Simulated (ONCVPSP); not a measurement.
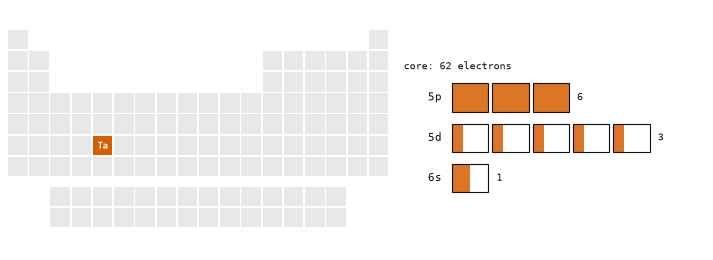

Figure 1. Left, the place of tantalum in the periodic table; right, the valence shells of the reference configuration: a box for each of the 2l + 1 orbitals, shaded by the share of the shell that is filled, with the electron count at the right.

## Pseudopotential generation for Ta

Tantalum (Ta, Z = 73), core [Kr] 4d10 4f14 5s2, reference valence 5p6 5d3 6s1 (an ion of charge +1), valence charge 11. Level asked for: ONCV potential, PBE, scalar-relativistic, made with ONCVPSP 4.0.1.

## The input
```
# ATOM AND REFERENCE CONFIGURATION
# atsym  z   nc   nv     iexc    psfile
  Ta 73.00   11    3        4      upf
#
#   n    l    f
    1    0    2.00
    2    0    2.00
    2    1    6.00
    3    0    2.00
    3    1    6.00
    3    2   10.00
    4    0    2.00
    4    1    6.00
    4    2   10.00
    4    3   14.00
    5    0    2.00
    5    1    6.00
    5    2    3.00
    6    0    1.00
#
# PSEUDOPOTENTIAL AND OPTIMIZATION
# lmax
    2
#
#   l,   rc,      ep,       ncon, nbas, qcut
    0    2.60    0.00    4    8    2.90
    1    1.35    0.00    3    6    5.50
    2    2.15    0.00    5    9    8.20
#
# LOCAL POTENTIAL
# lloc, lpopt,  rc(5),   dvloc0
    4    5    1.25    0.00
#
# VANDERBILT-KLEINMAN-BYLANDER PROJECTORs
# l, nproj, debl
    0    2    1.10
    1    2    0.70
    2    1    0.50
#
# MODEL CORE CHARGE
# icmod, fcfact, rcfact
    3    4.50    1.10
#
# LOG DERIVATIVE ANALYSIS
# epsh1, epsh2, depsh
   -3.00    5.00    0.02
#
# OUTPUT GRID
# rlmax, drl
    6.00    0.01
#
# TEST CONFIGURATIONS
# ncnf
    4
# nvcnf
#   n    l    f
    3
    5    1    6.00
    5    2    3.00
    6    0    2.00
#
    3
    5    1    6.00
    5    2    3.00
    6    0    0.00
#
    3
    5    1    6.00
    5    2    2.00
    6    0    0.00
#
    3
    5    1    6.00
    5    2    3.00
    6    0    1.50
#
```

Launched with:
```bash
oncvpsp.x < Ta.dat > Ta.out
```

## The program's output (extracts)
```
ONCVPSP  (Optimized Norm-Conservinng Vanderbilt PSeudopotential)
scalar-relativistic version 4.0.1

#   n    l    f        energy (Ha)
    1    0    2.00    -2.4761470E+03
    2    0    2.00    -4.2564234E+02
    2    1    6.00    -3.7300315E+02
    3    0    2.00    -9.7711894E+01
    3    1    6.00    -8.2058076E+01
    3    2   10.00    -6.3805219E+01
    4    0    2.00    -2.0132954E+01
    4    1    6.00    -1.4998951E+01
    4    2   10.00    -8.4302595E+00
    4    3   14.00    -1.1725523E+00
    5    0    2.00    -2.9475240E+00
    5    1    6.00    -1.7133395E+00
    5    2    3.00    -3.8537274E-01
    6    0    1.00    -4.2703163E-01

Reference configufation results
  iterations    33
  all-electron total energy (Ha)   -1.56042480D+04

Begin loop to  construct optimized pseudo wave functions
and semi-local pseudopoentials for all angular momenta

   Wellstate for l =  0  n =  8
     eigenvalue =   0.6730
     asymptotic potential =   1.1730
     half-point radius =  6.5058

Calculating optimized projector #   1

 for l=   0

    Fraction of norm inside rc  0.350852
    Optimizing pswf for qcut=   2.89 a_B^-1,  ecut=   4.18 Ha
    Residual kinetic energy error=  9.30D-05 Ha
 ERROR pspot:  first pseudo wave function has node,          program will stop
 ERROR pspot: try changing psp parameters for this l
```

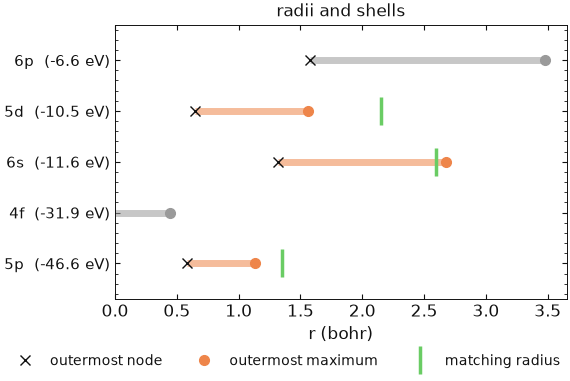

Figure 2. Outer shells of the all-electron reference atom: each bar runs from the outermost node (or the nucleus) to the outermost maximum of u(r); the tick is the radius chosen for the pseudo-wave. Shells without a tick have no pseudo-wave of their own. Levels, nodes and maxima are from ld1.x, scalar-relativistic.

- Radii against the shells: 5p: 1.35 bohr, outside the maximum; 6s: 2.60 bohr, between node and maximum; 5d: 2.15 bohr, outside the maximum.

## What the run reported

```tsv
quantity	value
outcome	ended with an error
hardware	1 CPU thread, shared host
```

## What went wrong

The generator stopped with the message “ERROR pspot: first pseudo wave function has node, program will stop”. In words: the optimised pseudo-wave of the first projector has a node, so the radial equation cannot be inverted for a potential. It was at work on the s channel when it stopped.

The ONCVPSP run behind this lasted 0.5 s of wall time on one thread (processor not recorded).
